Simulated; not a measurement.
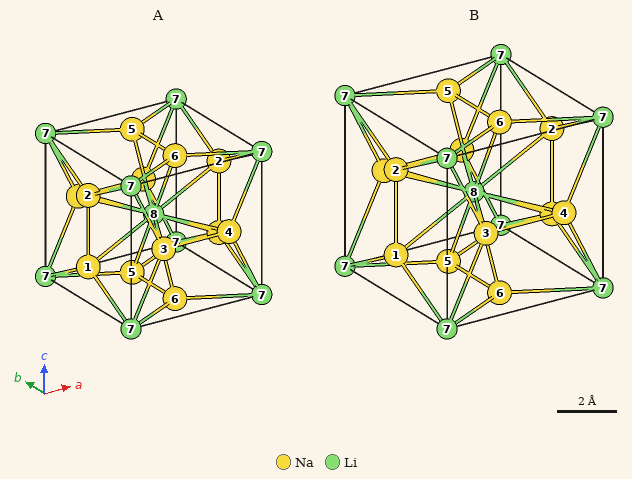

Two geometries of crystalline Na3Li (built on the A15_223 type) (coarse preliminary run), drawn at one scale. One is the start of a relaxation, the other its converged end. Style: ball-and-stick. Shown: the cell of the calculation, from a free direction.

All numbers below come from DFT PBE, scalar-relativistic, plane waves, PAW. Settings: plane-wave cutoff 420 eV; k-point mesh 4 × 4 × 4; occupations gaussian; smearing width 0.1 eV; no spin polarisation; cell and atoms relaxed; force threshold 0.04 eV/Å; at most 70 steps.

> Which one is relaxed?

Structure B is the relaxed one. Case: A15 type (Pm-3n, No. 223). The atoms keep their places relative to the cell (all moves are under 0.005 Å). Cell: a = b = c 5.359 → 6.395 Å (+19.3 %). Volume +69.9 %. Near-neighbour distances that change, for instance: Na1–Na3 3.282 → 3.916 Å, Na1–Li7 2.996 → 3.575 Å, Na1–Na2 2.680 → 3.198 Å. The space group stays Pm-3n (No. 223). Over 6 accepted moves (8 points after the start) the energy falls by 344 meV per atom. All forces vanish by symmetry, so only the cell relaxes. The pressure goes from 12.35 to 0.05 GPa. The SCF was repeated twice at an unchanged geometry on a basis and grid sized afresh for the cell, which shifted the energy by 17.7 meV per atom at most. Cost: 10 s on 1 thread of AMD EPYC 9B45 (Zen 5) (shared host), peak memory 0.51 GiB.
